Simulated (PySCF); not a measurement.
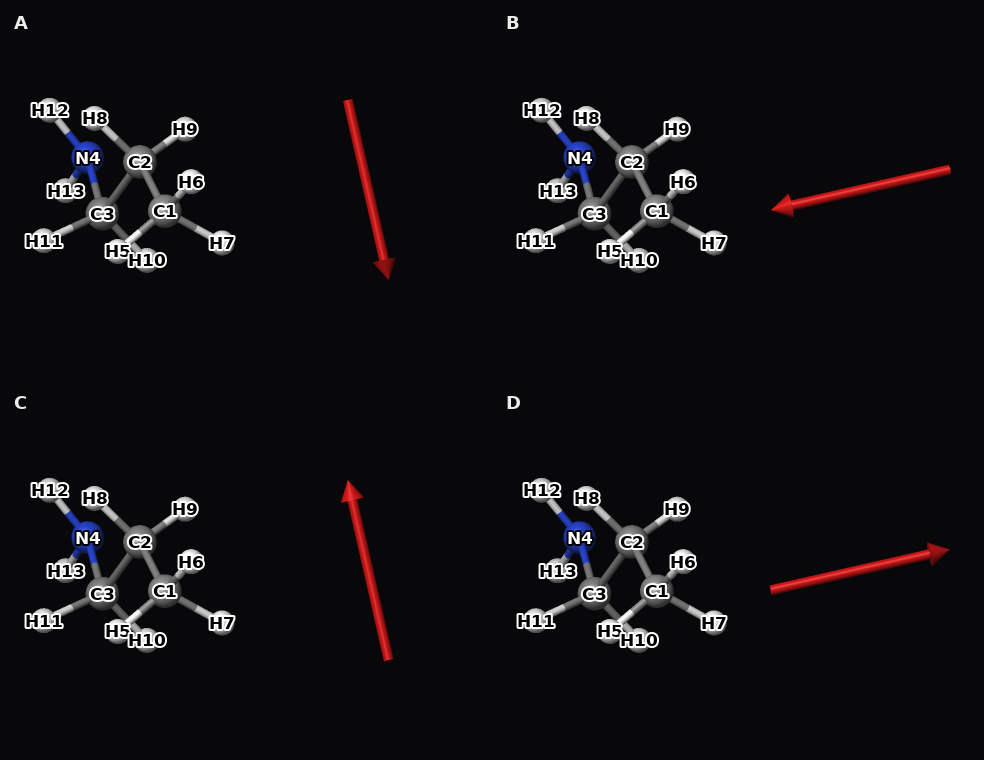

The same molecule four times, each with an arrow. Geometry: a frame of a GFN2-xTB molecular-dynamics simulation, not a minimum. Properties computed with PBE0/pcSseg-1, gas phase (PySCF 2.14.0).

Question: Which arrow points along the dipole moment, from the negative to the positive end?

Answer: B. The dipole moment is 1.02 D; it points from the side of H7, H9 to the side of H11 (the outermost atoms at the two ends).

Cost: the PBE0/pcSseg-1 NMR shielding run behind this (13 atoms in its input) needed 21 s on one thread (processor not recorded).
